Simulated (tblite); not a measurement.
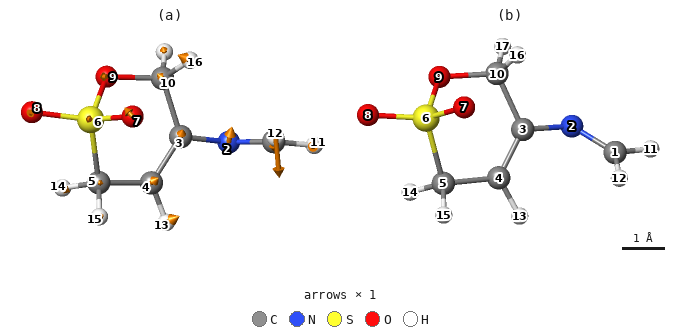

The structure of C₅H₇NO₃S before (left) and after (right) a relaxation, at one scale. The orange arrows give the displacements, at their true length.

The picture is a ball-and-stick view, seen at a tilt.

Computed with tblite, GFN2-xTB geometry optimisation, gas phase. 

> Summarise the run.

The largest move after the best rigid fit is that of H12, 1.04 Å. By element the largest moves are H 1.04 Å, N 0.45 Å, O 0.31 Å, C 0.31 Å, S 0.16 Å. Some distances before and after: S6–O8 1.461 → 1.423 Å, C1–H11 1.112 → 1.080 Å, C1–N2 1.282 → 1.255 Å, C5–S6 1.783 → 1.806 Å. Among the angles between lasting bonds that change: C1–N2–C3 114.4° → 123.8°, S6–O9–C10 116.4° → 111.5°, N2–C3–C10 117.4° → 113.2°. Groups turn about N2–C3 by about 50°. After 118 geometry steps the energy has fallen by 34.1 kJ/mol.

The GFN2-xTB geometry optimisation behind this (17 atoms in its input) took 1 s of wall time on one thread of Intel Xeon Platinum 8375C, with a peak memory of 0.18 GiB. The host was shared with other jobs, which can slow a run.
